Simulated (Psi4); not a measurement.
# NaCl (SMILES [Na][Cl]) at MP2/aug-cc-pVTZ

What is the vertical electron affinity of NaCl at MP2/aug-cc-pVTZ? 

The calculation is run with Psi4 1.11.

### 1 The structure to begin with

NaCl: 2 atoms, total charge 0, spin state singlet. As SMILES, `[Na][Cl]`. The shape is that of a PBE0-D4/def2-TZVP optimisation.

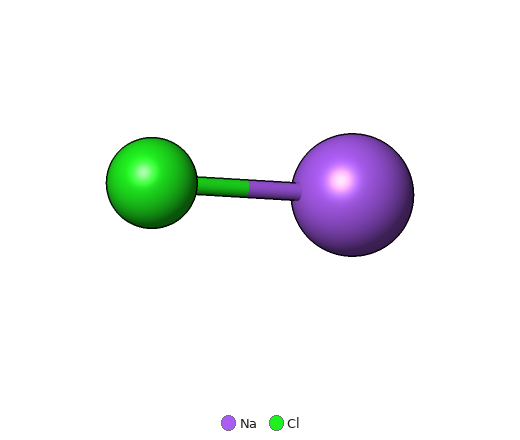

Viewed from a chosen angle; sodium purple, chlorine green.

### 2 The energy at MP2/aug-cc-pVTZ

job.json

```json
{
 "schema_name": "qcschema_input",
 "schema_version": 1,
 "molecule": {
  "schema_name": "qcschema_molecule",
  "schema_version": 2,
  "symbols": ["Na", "Cl"],
  "geometry": [-1.87007297, 0.57466571, -0.97698841, 1.92581989, -0.68823825, 0.98454731],
  "molecular_charge": 0,
  "molecular_multiplicity": 1,
  "fix_symmetry": "c1"
 },
 "driver": "energy",
 "model": {
  "method": "mp2",
  "basis": "aug-cc-pVTZ"
 },
 "keywords": {
  "puream": true,
  "e_convergence": 1e-09,
  "d_convergence": 1e-08,
  "scf_type": "pk",
  "num_frozen_docc": 6,
  "mp2_type": "conv"
 }
}
```

On the command line:

```bash
$ psi4 --qcschema job.json -n 1 --memory 1600MB
```

stdout:

```text
[...]
  Running in c1 symmetry.
[...]
  Nuclear repulsion =   41.970734349592057
[...]
  Multiplicity = 1
[...]
  Nalpha       = 14
  Nbeta        = 14
[...]
    Number of basis functions: 100
[...]
   @RHF iter   1:  -621.40295219861400   -4.63343e-01   2.90074e-03 DIIS/ADIIS
[...]
   @RHF iter   9:  -621.45472168046422   -4.67253e-11   8.43818e-09 DIIS
[...]
    Orbital Energies [Eh]
    ---------------------
    Doubly Occupied:
       1A   -104.703605     2A    -40.498840     3A    -10.428896
       4A     -7.895107     5A     -7.894798     6A     -7.894798
       7A     -2.820902     8A     -1.543740     9A     -1.543740
      10A     -1.543533    11A     -0.942207    12A     -0.369869
      13A     -0.353512    14A     -0.353512
[...]
  @RHF Final Energy:  -621.45472168046422
   => Energetics <=
    Nuclear Repulsion Energy =             41.9707343495920568
    One-Electron Energy =                -949.2767944307056496
    Two-Electron Energy =                 285.8513384006494107
    Total Energy =                       -621.4547216804642176
[...]
 Multipole Moments:
 ------------------------------------------------------------------------------------
     Multipole            Electronic (a.u.)      Nuclear  (a.u.)        Total (a.u.)
 ------------------------------------------------------------------------------------
 L = 1.  Multiply by 2.5417464519 to convert [e a0] to [Debye]
 Dipole X            :          0.0000000           -0.0000000            0.0000000
 Dipole Y            :         -0.0000000           -0.0000000           -0.0000000
 Dipole Z            :         -4.1385550            0.4742098           -3.6643453
 Magnitude           :                                                    3.6643453
[...]
	SCS-MP2 Total Energy (a.u.)        :  -621.67105016369817
	SOS-MP2 Total Energy (a.u.)        :  -621.65285946791153
	SCSN-MP2 Total Energy (a.u.)       :  -621.55076855421771
[...]
	SOS-PI-MP2 Total Energy (a.u.)     :  -621.68588243248610
[...]
	MP2 Total Energy (a.u.)            :  -621.67440859069688
[...]
```

The result, in JSON:

```text
{
 "driver": "energy",
 "model": {
  "method": "mp2",
  "basis": "aug-cc-pVTZ"
 },
 "success": true,
 "return_result": -621.6744085906969,
 "properties": {
  "calcinfo_nbasis": 100,
  "calcinfo_nmo": 100,
  "calcinfo_nalpha": 14,
  "calcinfo_nbeta": 14,
  "calcinfo_natom": 2,
  "nuclear_repulsion_energy": 41.97073434959206,
  "return_energy": -621.6744085906969,
  "scf_one_electron_energy": -949.2767944307056,
  "scf_two_electron_energy": 285.8513384006494,
  "scf_dipole_moment": [2.8005852072772644e-15, -2.1316097293793691e-16, -3.664345257441613],
  "scf_total_energy": -621.4547216804642,
  "scf_iterations": 9,
  "mp2_same_spin_correlation_energy": -0.054572087359890054,
  "mp2_opposite_spin_correlation_energy": -0.16511482287277784,
  "mp2_singles_energy": 0.0,
  "mp2_doubles_energy": -0.2196869102326679,
  "mp2_correlation_energy": -0.2196869102326673,
  "mp2_total_energy": -621.6744085906969
 }
}
```

It took 14 s on 1 thread of Intel Xeon 6975P-C (Granite Rapids), shared host; peak memory 0.87 GiB.

### 3 The doublet anion at the same level

clna.xyz

```xyz
2
ClNa
Na    -0.989600     0.304100    -0.517000
Cl     1.019100    -0.364200     0.521000
```

clna.py

```python
import psi4

psi4.set_memory(1600000000)
psi4.set_num_threads(1)
psi4.core.set_output_file('output.dat', False)

with open('clna.xyz') as f:
    atoms = ''.join(f.readlines()[2:])
m = psi4.geometry('-1 2\n' + atoms + 'symmetry c1')

psi4.set_options({
    'reference': 'uhf',
    'puream': True,
    'e_convergence': 1e-09,
    'd_convergence': 1e-08,
    'scf_type': 'pk',
    'num_frozen_docc': 6,
    'mp2_type': 'conv',
    'maxiter': 200,
})

e, wfn = psi4.energy("mp2/aug-cc-pVTZ", molecule=m, return_wfn=True)
print(f'total energy {e:.8f} hartree = {e * 27.211386:.5f} eV')
for k, v in sorted(psi4.core.scalar_variables().items()):
    print(f'{k:45s} {v:18.10f}')
```

On the command line:

```bash
$ python clna.py
```

output.dat:

```text
[...]
  Running in c1 symmetry.
[...]
  Nuclear repulsion =   41.970734265337235
[...]
  Multiplicity = 2
[...]
  Nalpha       = 15
  Nbeta        = 14
[...]
    Number of basis functions: 100
[...]
   @UHF iter   1:  -621.40816838512819   -4.68559e-01   3.00311e-03 ADIIS/DIIS
[...]
   @UHF iter  12:  -621.47677774759359   -8.37872e-11   9.37827e-09 DIIS
[...]
   @S^2 Observed:                7.501114351E-01
[...]
    Orbital Energies [Eh]
    ---------------------
    Alpha Occupied:
       1A   -104.585445     2A    -40.318852     3A    -10.311125
       4A     -7.777422     5A     -7.777021     6A     -7.777021
       7A     -2.643039     8A     -1.365900     9A     -1.365064
      10A     -1.365064    11A     -0.825952    12A     -0.254029
      13A     -0.237666    14A     -0.237666    15A     -0.023900
    Alpha Virtual:
      16A      0.084471    17A      0.084471    18A      0.091366
      19A      0.093275    20A      0.137617    21A      0.137617
      22A      0.154342    23A      0.162868    24A      0.162868
      25A      0.166519    26A      0.166519    27A      0.176774
[...]
  @UHF Final Energy:  -621.47677774759359
   => Energetics <=
    Nuclear Repulsion Energy =             41.9707342653372351
    One-Electron Energy =                -953.1973775515147054
    Two-Electron Energy =                 289.7498655385839470
    Total Energy =                       -621.4767777475935873
  UHF NO Occupations:
  HONO-2 :   13  A 1.9999870
  HONO-1 :   14  A 1.9999725
[...]
 Multipole Moments:
 ------------------------------------------------------------------------------------
     Multipole            Electronic (a.u.)      Nuclear  (a.u.)        Total (a.u.)
 ------------------------------------------------------------------------------------
 L = 1.  Multiply by 2.5417464519 to convert [e a0] to [Debye]
 Dipole X            :         -0.0000000           -0.0000000           -0.0000000
 Dipole Y            :          0.0000000           -0.0000000            0.0000000
 Dipole Z            :          1.9964189            0.4742098            2.4706287
 Magnitude           :                                                    2.4706287
[...]
	SCS-MP2 Total Energy (a.u.)        :  -621.69435118694366
	SOS-MP2 Total Energy (a.u.)        :  -621.67586005512533
	SCSN-MP2 Total Energy (a.u.)       :  -621.57441092359466
[...]
	SOS-PI-MP2 Total Energy (a.u.)     :  -621.70904043971393
[...]
	MP2 Total Energy (a.u.)            :  -621.69815306599185
[...]
```

On the terminal:

```text
total energy -621.69815307 hartree = -16917.26842 eV
CURRENT CORRELATION ENERGY                         -0.2213753184
CURRENT ENERGY                                   -621.6981530660
CURRENT REFERENCE ENERGY                         -621.4767777476
DD SOLVATION ENERGY                                 0.0000000000
HF KINETIC ENERGY                                 621.5709903194
HF POTENTIAL ENERGY                             -1243.0477680670
HF TOTAL ENERGY                                  -621.4767777476
HF VIRIAL RATIO                                     1.9998484283
MP2 CORRELATION ENERGY                             -0.2213753184
MP2 DOUBLES ENERGY                                 -0.2213753184
MP2 OPPOSITE-SPIN CORRELATION ENERGY               -0.1659019229
MP2 SAME-SPIN CORRELATION ENERGY                   -0.0554733955
MP2 SINGLES ENERGY                                  0.0000000000
MP2 TOTAL ENERGY                                 -621.6981530660
NUCLEAR REPULSION ENERGY                           41.9707342653
ONE-ELECTRON ENERGY                              -953.1973775515
PCM POLARIZATION ENERGY                             0.0000000000
PE ENERGY                                           0.0000000000
SCF ITERATION ENERGY                             -621.4767777476
SCF ITERATIONS                                     12.0000000000
SCF TOTAL ENERGY                                 -621.4767777476
SCS(N)-MP2 CORRELATION ENERGY                      -0.0976331760
SCS(N)-MP2 TOTAL ENERGY                          -621.5744109236
SCS-MP2 CORRELATION ENERGY                         -0.2175734394
SCS-MP2 TOTAL ENERGY                             -621.6943511869
SCS-MP2-VDW CORRELATION ENERGY                     -0.2400911591
SCS-MP2-VDW TOTAL ENERGY                         -621.7168689067
SOS-MP2 CORRELATION ENERGY                         -0.1990823075
SOS-MP2 TOTAL ENERGY                             -621.6758600551
SOS-PI-MP2 CORRELATION ENERGY                      -0.2322626921
SOS-PI-MP2 TOTAL ENERGY                          -621.7090404397
TWO-ELECTRON ENERGY                               289.7498655386
```

It took 16 s on 1 thread of Intel Xeon 6975P-C (Granite Rapids), shared host; peak memory 0.86 GiB.

### 4 What came out

At MP2/aug-cc-pVTZ, 6 core orbitals frozen:

| quantity | value |
| --- | --- |
| singlet NaCl: total energy | -621.67441 Eh |
| singlet NaCl: HOMO energy (Hartree–Fock orbitals) | -9.62 eV |
| singlet NaCl: LUMO energy (Hartree–Fock orbitals) | -0.55 eV |
| singlet NaCl: HOMO–LUMO gap (Hartree–Fock orbitals) | 9.07 eV |
| singlet NaCl: correlation energy (6 core orbitals frozen) | -219.7 mEh |
| doublet anion: total energy | -621.69815 Eh |
| doublet anion: HOMO energy (Hartree–Fock orbitals) (highest over α and β) | -0.65 eV |
| doublet anion: LUMO energy (Hartree–Fock orbitals) (lowest over α and β) | 2.30 eV |
| doublet anion: correlation energy (6 core orbitals frozen) | -221.4 mEh |
| doublet anion: ⟨S²⟩ of the reference determinant | 0.750 |
| vertical electron affinity (to the doublet anion) | 0.646 eV |

At fixed nuclei the extra electron is bound by 0.65 eV (14.9 kcal/mol).
